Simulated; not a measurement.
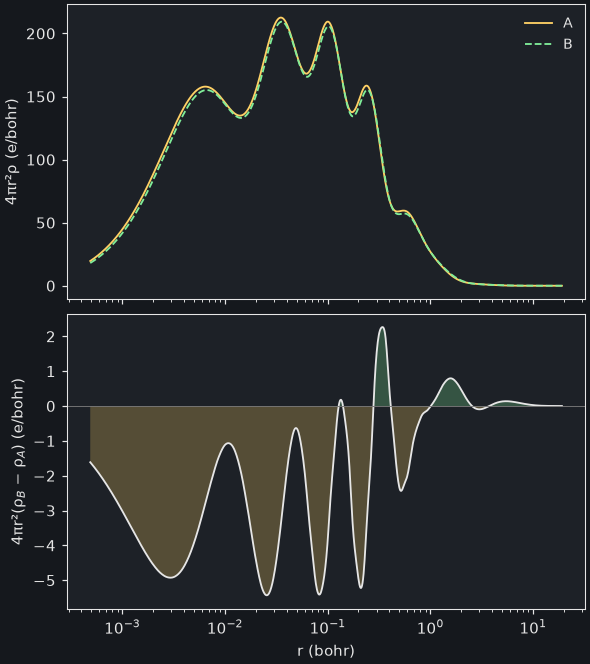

Two nuclei with the same 103 electrons, [Rn] 5f14 7s2 7p1, were computed: Rf⁺; Z = 102.8 with 103 electrons. Computed with the in-house radial solver: scalar-relativistic Kohn-Sham, LDA (Slater exchange, Perdew-Wang correlation), spin-unpolarised, spherical densities, point nucleus.

The plot shows both radial densities and the radial density of run B less that of run A; on the logarithmic r axis, areas aren't charges.

Assign A and B and describe the change of the density.

A is Rf⁺; B is Z = 102.8 with 103 electrons. B holds 1.4 electrons more than A where the difference is positive (most at r = 0.34 bohr) and 1.4 electrons fewer where it is negative (most at r = 0.025 bohr), with no net change. The larger nuclear charge draws every shell in.

Timing: of two timed runs behind this, the shorter took 0.22 s of wall time and the longer 0.23 s, on one thread (processor not recorded).
